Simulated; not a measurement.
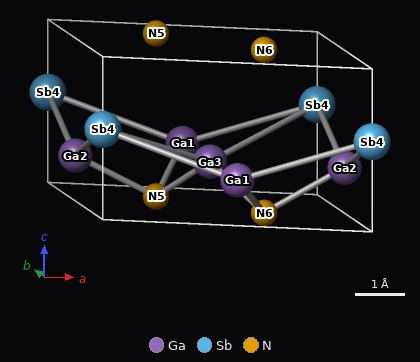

The structure as given in the input (ball-and-stick view of the cell of the calculation, seen slightly off an axis; atoms are numbered from 1 in the order of the input). An atom can appear more than once, as a periodic image.

**Single-point calculation, with input and output: Ga₃SbN₂**

The run: single-point calculation of Ga₃SbN₂ (P6mm, 6 atoms in the cell). Method and program: DFT, PBE, plane waves, PAW, no spin polarisation.

The structure was made by a generator, so it may or may not be a known phase. Some settings of this run were made unusual or wrong on purpose. Figures and captions count atoms from 1; the log counts them from 0 in places.

## Input
```yaml
crystal:
  lattice:
    - [5.8789420083, 0.0, 0.0]
    - [-2.9394710041, 5.0913131266, 0.0]
    - [0.0, 0.0, 3.3958132873]
  atoms:
    - { symbol: Ga, position: [0.5, 0.0, 0.2791436945] }
    - { symbol: Ga, position: [0.0, 0.5, 0.2791436945] }
    - { symbol: Ga, position: [0.5, 0.5, 0.2791436945] }
    - { symbol: Sb, position: [0.0, 0.0, 0.5532675769] }
    - { symbol: "N", position: [0.3333333333, 0.6666666667, 0.0151121748] }
    - { symbol: "N", position: [0.6666666667, 0.3333333333, 0.0151121748] }
basis:
  ecutwfc: 420
kpoints:
  mp_grid: { grid: [6, 6, 4] }
hamiltonian:
  xc: pbe
scf:
  occupations: { method: gaussian, width: 0.02 }
  mixing: { algorithm: anderson, beta: 0.001, ndim: 1 }
  max_iter: 75
output:
  forces: true
  eigenvalues: true
  stress: true
```

Machine: 1 thread of AMD EPYC (Zen 3), 189 GiB of memory available, shared host.

Command:
```bash
dft run input.yaml --threads 1 --pin off --max-ram 2560MiB --backend cpu --events-out ev --progress --plain --runs-dir out
```

## What the program printed
```
Engine: dft, x86_64-unknown-linux-gnu
Pseudopotentials: kind: paw
Pseudopotential: Ga, paw, valence charge 13, recommended cutoff 420 eV (normal), Ga.paw
Pseudopotential: Sb, paw, valence charge 15, recommended cutoff 420 eV (normal), Sb.paw
Pseudopotential: N, paw, valence charge 5, recommended cutoff 420 eV (normal), N.paw
Functional definition: PBE
  parameter kappa = 0.804
  parameter beta = 0.06672455060314922
  exchange = pbe_x(kappa = kappa, mu = beta*pi^2/3)
  correlation = pbe_c(beta = beta)
Crystal: 6 atoms, lattice volume = 101.642 Å³
Basis set: ecut = 420 eV, 2003 PW (Γ), exchange–correlation on 80×80×48 points (8 copies of the dense FFT grid, shifted against one another)
Bands: 39, of which v1, the nominal top of the filled ones, is band 32 counted from 1 (31 counted from 0)
Symmetry: 12 space group operations
Space group: P6mm (ITA 183), of the structure as read, at distance tolerance 4.7e-5 Å
k-points: 21 of 144 (time reversal used)
Non-local potential: Ga, projectors of the file, l = 0: 2, l = 1: 2, l = 2: 3, l = 3: 1
Non-local potential: Sb, projectors of the file, l = 0: 2, l = 1: 2, l = 2: 2, l = 3: 2
Non-local potential: N, projectors of the file, l = 0: 2, l = 1: 2, l = 2: 1
PAW form: soft (Blöchl's): semilocal exchange-correlation on the pseudo side does not see the compensation charge
PAW one-centre angular grid: Ga, 590 points (default); XC on 64 Gauss nodes
PAW one-centre angular grid: Sb, 590 points (default); XC on 64 Gauss nodes
PAW one-centre angular grid: N, 110 points (default); XC on 64 Gauss nodes
Initial density: superposition of atomic densities (neutral atoms: chi_scale 0, normalization atom), corrected by the library's trained network
Initial wavefunctions: pseudopotential atomic-orbital guess
Functional: x = pbe(κ = 0.804, μ = 0.2195149727645171), c = pbe(β = 0.06672455060314922)
SCF iter   1: F=—  HF=-18599.503311 eV  |F-HF|=—  |Δ(HF+E_count)|=         —  Δρ=4.96e-3  dr2=7.94e-2  ethr=1.77e-3  ⟨swp⟩=6.8  Hψ=3631  notcnv=0
preconditioner: auto → Resta (q_TF=auto, 2.526 Å⁻¹)  ε∞=3.9  [insulator: Δε(μ)=0.296 eV  Ē_g=17.170 eV  σ=0.020 eV  W_gap=0.84  n_scr=32 (ndim 1)  ℏωp=29.5 eV  f_vac=0.000  D(μ)=3.03/eV (n_scr^D=26)  ε∞_Penn≈3.9]
SCF iter   2: F=—  HF=-18599.502638 eV  |F-HF|=—  |Δ(HF+E_count)|=   6.73e-4  Δρ=4.93e-3  dr2=7.72e-2  ethr=1.24e-4  ⟨swp⟩=1.1  Hψ=989  notcnv=0  defer=3
SCF iter   3: F=—  HF=-18599.502583 eV  |F-HF|=—  |Δ(HF+E_count)|=   5.51e-5  Δρ=4.92e-3  dr2=7.70e-2  ethr=1.21e-4  ⟨swp⟩=1.0  Hψ=782  notcnv=0  defer=1
automatic band count: iteration 3 solves 38 bands in place of 39: the levels show a gap, and the empty bands left out lie too high to hold charge; the band table lists the bands solved (type scf.n_extra_bands for more)
SCF iter   4: F=—  HF=-18599.502531 eV  |F-HF|=—  |Δ(HF+E_count)|=   5.22e-5  Δρ=4.92e-3  dr2=7.68e-2  ethr=1.20e-4  ⟨swp⟩=1.0  Hψ=782  notcnv=0  defer=1
SCF iter   5: F=—  HF=-18599.502479 eV  |F-HF|=—  |Δ(HF+E_count)|=   5.15e-5  Δρ=4.91e-3  dr2=7.65e-2  ethr=1.20e-4  ⟨swp⟩=1.0  Hψ=782  notcnv=0  defer=1
SCF iter   6: F=—  HF=-18599.502427 eV  |F-HF|=—  |Δ(HF+E_count)|=   5.21e-5  Δρ=4.91e-3  dr2=7.63e-2  ethr=1.20e-4  ⟨swp⟩=1.0  Hψ=782  notcnv=0  defer=1
SCF iter   7: F=—  HF=-18599.502381 eV  |F-HF|=—  |Δ(HF+E_count)|=   4.66e-5  Δρ=4.90e-3  dr2=7.61e-2  ethr=1.19e-4  ⟨swp⟩=1.0  Hψ=782  notcnv=0  defer=1
SCF iter   8: F=—  HF=-18599.502331 eV  |F-HF|=—  |Δ(HF+E_count)|=   4.93e-5  Δρ=4.89e-3  dr2=7.59e-2  ethr=1.19e-4  ⟨swp⟩=1.0  Hψ=782  notcnv=0  defer=1
SCF iter   9: F=—  HF=-18599.502280 eV  |F-HF|=—  |Δ(HF+E_count)|=   5.12e-5  Δρ=4.89e-3  dr2=7.57e-2  ethr=1.19e-4  ⟨swp⟩=1.0  Hψ=782  notcnv=0  defer=1
SCF iter  10: F=—  HF=-18599.502232 eV  |F-HF|=—  |Δ(HF+E_count)|=   4.76e-5  Δρ=4.88e-3  dr2=7.55e-2  ethr=1.18e-4  ⟨swp⟩=1.0  Hψ=782  notcnv=0  defer=1
SCF iter  11: F=—  HF=-18599.502182 eV  |F-HF|=—  |Δ(HF+E_count)|=   5.06e-5  Δρ=4.87e-3  dr2=7.52e-2  ethr=1.18e-4  ⟨swp⟩=1.0  Hψ=782  notcnv=0  defer=1
SCF iter  12: F=—  HF=-18599.502134 eV  |F-HF|=—  |Δ(HF+E_count)|=   4.83e-5  Δρ=4.87e-3  dr2=7.50e-2  ethr=1.18e-4  ⟨swp⟩=1.0  Hψ=782  notcnv=0  defer=1
SCF iter  13: F=—  HF=-18599.502083 eV  |F-HF|=—  |Δ(HF+E_count)|=   5.08e-5  Δρ=4.86e-3  dr2=7.48e-2  ethr=1.17e-4  ⟨swp⟩=1.0  Hψ=782  notcnv=0  defer=1
SCF iter  14: F=—  HF=-18599.502033 eV  |F-HF|=—  |Δ(HF+E_count)|=   4.99e-5  Δρ=4.86e-3  dr2=7.46e-2  ethr=1.17e-4  ⟨swp⟩=1.0  Hψ=782  notcnv=0  defer=1
SCF iter  15: F=—  HF=-18599.501982 eV  |F-HF|=—  |Δ(HF+E_count)|=   5.03e-5  Δρ=4.85e-3  dr2=7.44e-2  ethr=1.17e-4  ⟨swp⟩=1.0  Hψ=782  notcnv=0  defer=1
SCF iter  16: F=—  HF=-18599.501934 eV  |F-HF|=—  |Δ(HF+E_count)|=   4.84e-5  Δρ=4.84e-3  dr2=7.42e-2  ethr=1.16e-4  ⟨swp⟩=1.0  Hψ=782  notcnv=0  defer=1
SCF iter  17: F=—  HF=-18599.501884 eV  |F-HF|=—  |Δ(HF+E_count)|=   4.99e-5  Δρ=4.84e-3  dr2=7.40e-2  ethr=1.16e-4  ⟨swp⟩=1.0  Hψ=782  notcnv=0  defer=1
SCF iter  18: F=—  HF=-18599.501836 eV  |F-HF|=—  |Δ(HF+E_count)|=   4.82e-5  Δρ=4.83e-3  dr2=7.38e-2  ethr=1.16e-4  ⟨swp⟩=1.0  Hψ=782  notcnv=0  defer=1
SCF iter  19: F=—  HF=-18599.501788 eV  |F-HF|=—  |Δ(HF+E_count)|=   4.79e-5  Δρ=4.83e-3  dr2=7.36e-2  ethr=1.15e-4  ⟨swp⟩=1.0  Hψ=782  notcnv=0  defer=1
SCF iter  20: F=—  HF=-18599.501741 eV  |F-HF|=—  |Δ(HF+E_count)|=   4.72e-5  Δρ=4.82e-3  dr2=7.34e-2  ethr=1.15e-4  ⟨swp⟩=1.0  Hψ=782  notcnv=0  defer=1
SCF iter  21: F=—  HF=-18599.501694 eV  |F-HF|=—  |Δ(HF+E_count)|=   4.69e-5  Δρ=4.81e-3  dr2=7.32e-2  ethr=1.15e-4  ⟨swp⟩=1.0  Hψ=782  notcnv=0  defer=1
SCF iter  22: F=—  HF=-18599.501645 eV  |F-HF|=—  |Δ(HF+E_count)|=   4.88e-5  Δρ=4.81e-3  dr2=7.30e-2  ethr=1.14e-4  ⟨swp⟩=1.0  Hψ=782  notcnv=0  defer=1
SCF iter  23: F=—  HF=-18599.501595 eV  |F-HF|=—  |Δ(HF+E_count)|=   5.05e-5  Δρ=4.80e-3  dr2=7.27e-2  ethr=1.14e-4  ⟨swp⟩=1.0  Hψ=782  notcnv=0  defer=1
SCF iter  24: F=—  HF=-18599.501546 eV  |F-HF|=—  |Δ(HF+E_count)|=   4.81e-5  Δρ=4.80e-3  dr2=7.25e-2  ethr=1.14e-4  ⟨swp⟩=1.0  Hψ=782  notcnv=0  defer=1
SCF iter  25: F=—  HF=-18599.501501 eV  |F-HF|=—  |Δ(HF+E_count)|=   4.57e-5  Δρ=4.79e-3  dr2=7.23e-2  ethr=1.13e-4  ⟨swp⟩=1.0  Hψ=782  notcnv=0  defer=1
SCF iter  26: F=—  HF=-18599.501452 eV  |F-HF|=—  |Δ(HF+E_count)|=   4.89e-5  Δρ=4.78e-3  dr2=7.21e-2  ethr=1.13e-4  ⟨swp⟩=1.0  Hψ=782  notcnv=0  defer=1
SCF iter  27: F=—  HF=-18599.501407 eV  |F-HF|=—  |Δ(HF+E_count)|=   4.52e-5  Δρ=4.78e-3  dr2=7.19e-2  ethr=1.13e-4  ⟨swp⟩=1.0  Hψ=782  notcnv=0  defer=1
SCF iter  28: F=—  HF=-18599.501357 eV  |F-HF|=—  |Δ(HF+E_count)|=   4.92e-5  Δρ=4.77e-3  dr2=7.17e-2  ethr=1.12e-4  ⟨swp⟩=1.0  Hψ=782  notcnv=0  defer=1
SCF iter  29: F=—  HF=-18599.501309 eV  |F-HF|=—  |Δ(HF+E_count)|=   4.81e-5  Δρ=4.77e-3  dr2=7.15e-2  ethr=1.12e-4  ⟨swp⟩=1.0  Hψ=782  notcnv=0  defer=1
SCF iter  30: F=—  HF=-18599.501262 eV  |F-HF|=—  |Δ(HF+E_count)|=   4.71e-5  Δρ=4.76e-3  dr2=7.13e-2  ethr=1.12e-4  ⟨swp⟩=1.0  Hψ=782  notcnv=0  defer=1
SCF iter  31: F=—  HF=-18599.501187 eV  |F-HF|=—  |Δ(HF+E_count)|=   7.53e-5  Δρ=4.75e-3  dr2=7.11e-2  ethr=1.56e-6  ⟨swp⟩=5.8  Hψ=3491  notcnv=0
Mixer restart at iter 31: flushing history
automatic band count: iteration 31 solves 39 bands in place of 38: the mixing has stalled, and the SCF is to minimise its free energy, so it keeps every band
iteration 31: the SCF's residuals had fallen too slowly under its mixing. It goes on by minimising its free energy, and can end on another state than longer mixing would; under `scf.algorithm: density_mixing` no SCF does so, but by `scf.convergence.dm_fallback`
SCF iter  32: F=—  HF=-18599.490989 eV  |F-HF|=—  |Δ(HF+E_count)|=   1.02e-2  Δρ=4.51e-3  dr2=2.69e-2  ethr=1.56e-6  ⟨swp⟩=5.1  Hψ=6186  notcnv=0
SCF iter  33: F=—  HF=-18599.484600 eV  |F-HF|=—  |Δ(HF+E_count)|=   6.39e-3  Δρ=2.32e-4  dr2=3.87e-5  ethr=1.56e-6  ⟨swp⟩=5.0  Hψ=4434  notcnv=0
SCF iter  34: F=—  HF=-18599.484582 eV  |F-HF|=—  |Δ(HF+E_count)|=   1.73e-5  Δρ=1.99e-5  dr2=2.37e-7  ethr=6.05e-8  ⟨swp⟩=3.0  Hψ=2685  notcnv=0
SCF iter  35: F=-18599.484582 eV  HF=-18599.484582 eV  |F-HF|=3.55e-8  |Δ(HF+E_count)|=   7.61e-8  Δρ=5.37e-6  dr2=2.29e-8  ethr=1.56e-10  ⟨swp⟩=3.3  Hψ=3471  notcnv=0
SCF iter  36: F=-18599.484582 eV  HF=-18599.484582 eV  |F-HF|=3.55e-8  |Δ(HF+E_count)|=    0.00e0  Δρ=5.37e-6  dr2=2.29e-8  ethr=3.58e-11  ⟨swp⟩=3.1  Hψ=3263  notcnv=0
SCF 1 converged in 36 iterations: F = -18599.484582 eV  dr2 = 2.29e-8
  greatest PAW one-centre occupation: 0.996 electrons in one spin orbital (limit 2), on the Sb atom at site 3 (counted from 0), in its partial waves of l = 2
```

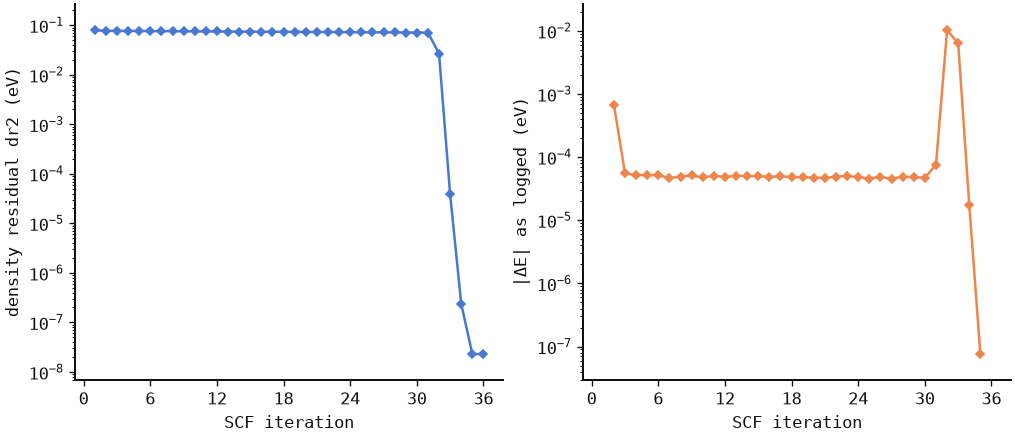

Convergence of the self-consistent field: density residual dr2 and size of the energy change against the SCF iteration. The residual lingers near 0.07 from about step 1 to 32 before it falls again.

```
SCF converged after 36 iterations
Free energy (F): -18599.484582 eV
Harris-Foulkes:  -18599.484582 eV  (|F-HF|=3.55e-8)
Internal energy: -18599.483936 eV  (E = F + TS)
E sigma→0 (E₀):  -18599.484259 eV
Entropy (-TS):   -0.000646 eV (-0.108 meV/atom)
Fermi energy:    9.280801 eV
--- Per-component energies (eV) ---
  E_band       = -287.300468
  E_kinetic    = 807.037717
  E_local      = -7666.569243  (includes V_loc(G=0)·N_el)
  E_nonlocal   = 1735.014349
  E_hartree    = 3515.733519
  E_xc         = -461.713070
  E_vxc        = -417.615282  (∫ρ·V_xc dr)
  E_paw        = -10802.081202  (= ΣΔE_a)
  E_vpaw       = -1776.644628  (= ΣTr[D̂ρ^β])
  E_aug_tail   = -0.000073  (compensation charges beyond the density's cutoff)
  E_ewald      = -5726.905933
  E_smearing   = -0.000646  (= −TS)
  E_closure    = 0.000000  (closes the sum)
  Σ components = -18599.484582   (vs F -18599.484582, Δ=0.00e0)
--- Forces (eV/Å), atoms counted from 1 ---
  atom   1  Ga    -0.00000000     0.00000000     0.00254923
  atom   2  Ga     0.00000000     0.00000000     0.00254923
  atom   3  Ga     0.00000000     0.00000000     0.00254923
  atom   4  Sb     0.00000000     0.00000000    -0.00108146
  atom   5  N      0.00000000     0.00000000    -0.00330450
  atom   6  N     -0.00000000    -0.00000000    -0.00330450
  max |Σ_I F_I| component: 4.28e-5 eV/Å
--- Stress (GPa, compression-positive) ---
        0.036078       0.000000       0.000000
        0.000000       0.036078      -0.000000
        0.000000       0.000000       0.023204
  P = ⅓ Tr σ = 0.0318 GPa (0.318 kbar)
--- Band table (eV; the first three rows and the last of 21) ---
  k-point 0: bands = ["-19.0488", "-19.0439", "-19.0439", "-19.0174", "-19.0174", "-7.6894", "-6.9101", "-5.9409", "-5.9398", "-5.9398", "-5.8744", "-5.8744", "-5.8739", "-5.8739", "-5.7887", "-5.7633", "-5.7633", "-5.6589", "-5.6589", "-5.5873", "-4.9282", "-4.3272", "0.0251", "2.2614", "2.2614", "4.1224", "4.1224", "6.4342", "7.1841", "7.9775", "7.9775", "8.1264", "11.1805", "11.1805", "12.9436", "13.6593", "14.0234", "15.7977", "16.7661"]
  k-point 1: bands = ["-19.0429", "-19.0429", "-19.0270", "-19.0270", "-19.0167", "-7.5708", "-6.9593", "-5.9358", "-5.9358", "-5.9067", "-5.8986", "-5.8986", "-5.8501", "-5.8501", "-5.7993", "-5.7761", "-5.7761", "-5.6398", "-5.6398", "-5.5868", "-4.7244", "-4.0838", "0.3503", "2.7310", "2.7310", "4.4934", "4.6909", "4.6909", "5.9134", "8.0535", "8.0535", "8.7043", "9.8106", "9.8106", "10.3682", "14.4365", "14.4365", "15.0091", "15.4650"]
  k-point 2: bands = ["-19.0420", "-19.0420", "-19.0365", "-19.0365", "-18.9846", "-7.4549", "-7.0035", "-5.9315", "-5.9315", "-5.9224", "-5.9224", "-5.8742", "-5.8303", "-5.8303", "-5.8099", "-5.7888", "-5.7888", "-5.6170", "-5.6170", "-5.5863", "-4.4559", "-3.8237", "0.5301", "3.3888", "3.3888", "4.0410", "4.9244", "5.4984", "5.4984", "6.1504", "7.9108", "7.9108", "8.3100", "8.3100", "12.0392", "12.8010", "12.8010", "13.5052", "16.2257"]
  k-point 20: bands = ["-19.0419", "-19.0419", "-19.0366", "-19.0366", "-18.9845", "-7.1712", "-7.1712", "-5.9255", "-5.9255", "-5.9092", "-5.8927", "-5.8349", "-5.8349", "-5.8301", "-5.8285", "-5.8285", "-5.7940", "-5.7051", "-5.7051", "-5.6681", "-4.1126", "-4.1126", "1.1413", "2.9387", "3.0100", "3.0100", "4.5840", "4.5840", "6.5395", "6.7403", "8.2458", "8.2458", "8.9607", "12.1018", "12.1018", "13.0387", "13.0387", "13.6789", "14.0600"]
```

## What the run reported

- outcome: converged
- space group (tolerance 0.01 Å): P6mm (183)
- electrons treated: 64
- free energy: −18599.4846 eV
- Fermi energy: 9.281 eV
- gap on the k-point mesh: none (metallic)
- pressure: 0.03 GPa
- largest force (length of the vector): 0.003 eV/Å
- wall time: 83 s
- peak memory: 0.49 GiB

A setting was made wrong on purpose: mixing far too weak (`scf.mixing`). The run converged; whether the setting changed the result can't be told without a sound run beside it.
